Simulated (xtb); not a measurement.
C2H3F3Zn: energy and gradient calculation

The run: energy and gradient calculation of C2H3F3Zn (ZnMe(CF3)). Method and program: GFN2-xTB (xtb 6.7.1).

The geometry comes from this level: GFN2-xTB.

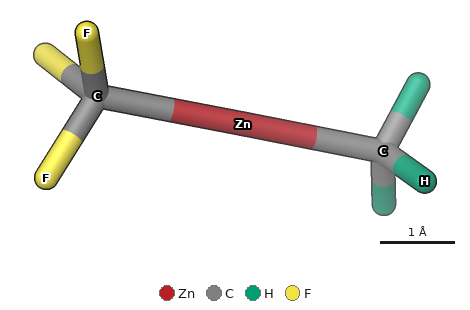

Figure 1. The structure as given in the input (stick view, seen at a tilt). Sticks mark near contacts. Bond lengths as drawn: C–F 1.36 Å, C–H 1.08 Å and C–Zn 2.02 to 2.10 Å.

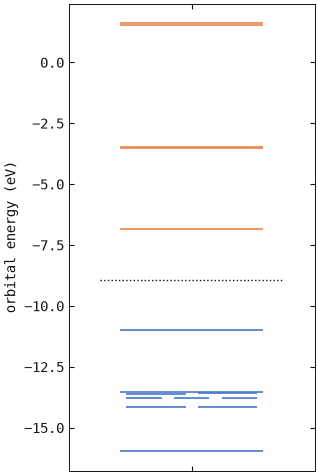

Figure 2. Orbital energies near the frontier; the dotted line parts filled from empty levels, and levels within 0.02 eV of each other stand side by side. Highest filled −11.00 eV, lowest empty −6.84 eV, 4.16 eV apart.

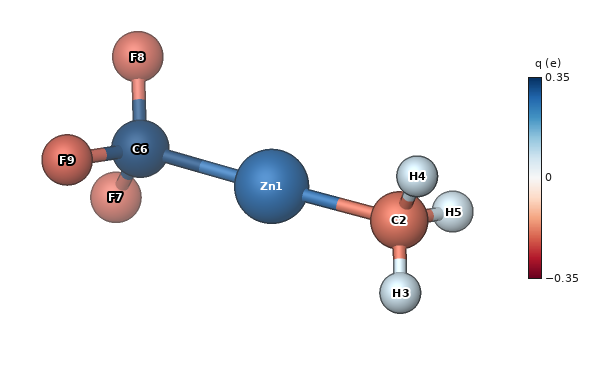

Figure 3. Mulliken charges, as the colour of each atom (ball-and-stick view, seen at a tilt; atoms are numbered from 1 in the order of the input). By element: Zn +0.28, C −0.20 to +0.33, H +0.07 and F −0.21 e.

The input that produced these results follows, with the program's output.

Input (input.xyz)
```
9

Zn    -0.01391000     0.02562000     0.08962000
C      0.00132000    -0.01521000     2.10708000
H     -0.82918000     0.55742000     2.50404000
H      0.92215000     0.40669000     2.49196000
H     -0.08432000    -1.03346000     2.46903000
C     -0.00885000     0.02467000    -2.00974000
F     -1.10122000    -0.57070000    -2.56204000
F      1.06107000    -0.65462000    -2.51109000
F      0.05294000     1.25959000    -2.57887000
```

Launched with:
```bash
xtb input.xyz --json --chrg 0 --grad | tee xtb.out
```

What the program printed
```
* xtb version 6.7.1
   ID    Z sym.   atoms
    1   30 Zn     1
    2    6 C      2, 6
    3    1 H      3-5
    4    9 F      7-9

           -------------------------------------------------
          |                Calculation Setup                |
           -------------------------------------------------

          program call               : xtb input.xyz --json --chrg 0 --grad
          coordinate file            : input.xyz
          omp threads                :                     1

           -------------------------------------------------
          |                 G F N 2 - x T B                 |
           -------------------------------------------------

      * Hamiltonian:
        H0-scaling (s, p, d)           1.850000    2.230000    2.230000
        zeta-weighting                 0.500000
      * Dispersion:
        s8                             2.700000
        a1                             0.520000
        a2                             5.000000
        s9                             5.000000
      * Repulsion:
        kExp                           1.500000    1.000000
        rExp                           1.000000
      * Coulomb:
        alpha                          2.000000
        third order                    shell-resolved
        anisotropic                    true
        a3                             3.000000
        a5                             4.000000
        cn-shift                       1.200000
        cn-exp                         4.000000
        max-rad                        5.000000

          ...................................................
          :                      SETUP                      :
          :.................................................:
          :  # basis functions                  27          :
          :  # atomic orbitals                  27          :
          :  # shells                           15          :
          :  # electrons                        34          :
          :  max. iterations                   250          :
          :  Hamiltonian                  GFN2-xTB          :
          :  restarted?                      false          :
          :  GBSA solvation                  false          :
          :  PC potential                    false          :
          :  electronic temp.          300.0000000     K    :
          :  accuracy                    1.0000000          :
          :  -> integral cutoff          0.2500000E+02      :
          :  -> integral neglect         0.1000000E-07      :
          :  -> SCF convergence          0.1000000E-05 Eh   :
          :  -> wf. convergence          0.1000000E-03 e    :
          :  Broyden damping             0.4000000          :
          :  net charge                          0          :
          :  unpaired electrons                  0          :
          ...................................................

 iter      E             dE          RMSdq      gap      omega  full diag
   1    -20.4453369 -0.204453E+02  0.139E+01    3.82       0.0  T
   2    -20.5252880 -0.799511E-01  0.557E+00    4.98       1.0  T
   3    -20.5089714  0.163165E-01  0.472E+00    3.67       1.0  T
   4    -20.5942430 -0.852715E-01  0.779E-01    4.20       1.0  T
   5    -20.5934850  0.757915E-03  0.497E-01    4.18       1.0  T
   6    -20.5953661 -0.188107E-02  0.200E-01    4.15       1.0  T
   7    -20.5955482 -0.182035E-03  0.459E-02    4.17       1.0  T
   8    -20.5955446  0.357652E-05  0.202E-02    4.16       1.6  T
   9    -20.5955481 -0.353401E-05  0.485E-03    4.17       6.9  T
  10    -20.5955484 -0.290236E-06  0.679E-04    4.17      49.1  T
  11    -20.5955484  0.594127E-09  0.418E-04    4.17      79.7  T

   *** convergence criteria satisfied after 11 iterations ***

         #    Occupation            Energy/Eh            Energy/eV
      -------------------------------------------------------------
         1        2.0000           -0.8517317             -23.1768
       ...           ...                  ...                  ...
        11        2.0000           -0.5069743             -13.7955
        12        2.0000           -0.5067956             -13.7906
        13        2.0000           -0.5066752             -13.7873
        14        2.0000           -0.4997420             -13.5987
        15        2.0000           -0.4996451             -13.5960
        16        2.0000           -0.4969718             -13.5233
        17        2.0000           -0.4042968             -11.0015 (HOMO)
        18                         -0.2511967              -6.8354 (LUMO)
        19                         -0.1291139              -3.5134
        20                         -0.1276591              -3.4738
        21                          0.0567786               1.5450
        22                          0.0593274               1.6144
       ...                                ...                  ...
        27                          0.7282530              19.8168
      -------------------------------------------------------------
                  HL-Gap            0.1531001 Eh            4.1661 eV
             Fermi-level           -0.3277468 Eh           -8.9184 eV

 SCC (total)                   0 d,  0 h,  0 min,  0.009 sec
 SCC setup                      ...        0 min,  0.000 sec (  1.610%)
 Dispersion                     ...        0 min,  0.000 sec (  0.854%)
 classical contributions        ...        0 min,  0.000 sec (  0.399%)
 integral evaluation            ...        0 min,  0.001 sec ( 15.428%)
 iterations                     ...        0 min,  0.005 sec ( 51.908%)
 molecular gradient             ...        0 min,  0.003 sec ( 27.217%)
 printout                       ...        0 min,  0.000 sec (  2.266%)

         :::::::::::::::::::::::::::::::::::::::::::::::::::::
         ::                     SUMMARY                     ::
         :::::::::::::::::::::::::::::::::::::::::::::::::::::
         :: total energy             -20.510946709010 Eh    ::
         :: gradient norm              0.000866544492 Eh/a0 ::
         :: HOMO-LUMO gap              4.166064785293 eV    ::
         ::.................................................::
         :: SCC energy               -20.595543886649 Eh    ::
         :: -> isotropic ES            0.073637593097 Eh    ::
         :: -> anisotropic ES          0.000345342165 Eh    ::
         :: -> anisotropic XC         -0.012138903178 Eh    ::
         :: -> dispersion             -0.003701400548 Eh    ::
         :: repulsion energy           0.084597177640 Eh    ::
         :: add. restraining           0.000000000000 Eh    ::
         :: total charge              -0.000000000000 e     ::
         :::::::::::::::::::::::::::::::::::::::::::::::::::::

           -------------------------------------------------
          |                Property Printout                |
           -------------------------------------------------

    * Orbital Energies and Occupations

         #    Occupation            Energy/Eh            Energy/eV
      -------------------------------------------------------------
         1        2.0000           -0.8517317             -23.1768
       ...           ...                  ...                  ...
         5        2.0000           -0.6116355             -16.6434
         6        2.0000           -0.5871777             -15.9779
         7        2.0000           -0.5870255             -15.9738
         8        2.0000           -0.5869523             -15.9718
         9        2.0000           -0.5201931             -14.1552
        10        2.0000           -0.5200699             -14.1518
        11        2.0000           -0.5069743             -13.7955
        12        2.0000           -0.5067956             -13.7906
        13        2.0000           -0.5066752             -13.7873
        14        2.0000           -0.4997420             -13.5987
        15        2.0000           -0.4996451             -13.5960
        16        2.0000           -0.4969718             -13.5233
        17        2.0000           -0.4042968             -11.0015 (HOMO)
        18                         -0.2511967              -6.8354 (LUMO)
        19                         -0.1291139              -3.5134
        20                         -0.1276591              -3.4738
        21                          0.0567786               1.5450
        22                          0.0593274               1.6144
        23                          0.1008653               2.7447
        24                          0.1466377               3.9902
        25                          0.1926469               5.2422
        26                          0.1937097               5.2711
        27                          0.7282530              19.8168
      -------------------------------------------------------------
                  HL-Gap            0.1531001 Eh            4.1661 eV
             Fermi-level           -0.3277468 Eh           -8.9184 eV

     #   Z          covCN         q      C6AA      α(0)
     1  30 Zn       1.634     0.282   121.804    21.559
     2   6 C        3.604    -0.196    25.007     7.228
     3   1 H        0.925     0.074     2.041     2.234
     4   1 H        0.925     0.074     2.038     2.233
     5   1 H        0.925     0.074     2.040     2.234
     6   6 C        3.150     0.334    21.126     7.518
     7   9 F        0.789    -0.214    11.379     3.985
     8   9 F        0.790    -0.215    11.389     3.986
     9   9 F        0.789    -0.214    11.379     3.985

 Mol. C6AA /au·bohr⁶  :       1189.202969
 Mol. C8AA /au·bohr⁸  :      41070.842388
 Mol. α(0) /au        :         54.961103

Wiberg/Mayer (AO) data.
largest (>0.10) Wiberg bond orders for each atom

 ---------------------------------------------------------------------------
     #   Z sym  total        # sym  WBO       # sym  WBO       # sym  WBO
 ---------------------------------------------------------------------------
     1  30 Zn   1.595 --     2 C    0.805     6 C    0.532
     2   6 C    3.989 --     3 H    0.962     4 H    0.962     5 H    0.961
                             1 Zn   0.805     6 C    0.244
     3   1 H    0.994 --     2 C    0.962
     4   1 H    0.994 --     2 C    0.962
     5   1 H    0.994 --     2 C    0.961
     6   6 C    3.593 --     9 F    0.939     7 F    0.938     8 F    0.935
                             1 Zn   0.532     2 C    0.244
     7   9 F    1.095 --     6 C    0.938
     8   9 F    1.096 --     6 C    0.935
     9   9 F    1.095 --     6 C    0.939
 ---------------------------------------------------------------------------

Topologies differ in total number of bonds
Writing topology from bond orders to xtbtopo.mol

molecular dipole:
                 x           y           z       tot (Debye)
 q only:       -0.019       0.012       2.142
   full:       -0.016       0.011       2.013       5.118
molecular quadrupole (traceless):
                xx          xy          yy          xz          yz          zz
 q only:        3.450       0.002       3.454       0.025       0.047      -6.904
  q+dip:        2.740      -0.001       2.736      -0.018       0.085      -5.476
   full:        4.192       0.006       4.198      -0.018       0.107      -8.391

           -------------------------------------------------
          | TOTAL ENERGY              -20.510946709010 Eh   |
          | GRADIENT NORM               0.000866544492 Eh/α |
          | HOMO-LUMO GAP               4.166064785293 eV   |
           -------------------------------------------------

------------------------------------------------------------------------
------------------------------------------------------------------------
 total:
 *  cpu-time:     0 d,  0 h,  0 min,  0.027 sec
 * ratio c/w:     1.000 speedup
 SCF:
 *  cpu-time:     0 d,  0 h,  0 min,  0.009 sec
 * ratio c/w:     1.000 speedup
```

Summary

```tsv
quantity	value
outcome	converged
electrons treated	34
total energy	−20.510947 hartree
dispersion energy	−0.003701 hartree
basis functions	27
largest force	0.029 eV/Å
HOMO	−11.00 eV
LUMO	−6.84 eV
dipole moment	5.12 D
hardware	1 thread of AMD EPYC 7571, 176 GiB of memory available, shared host
peak memory	0.07 GiB
```
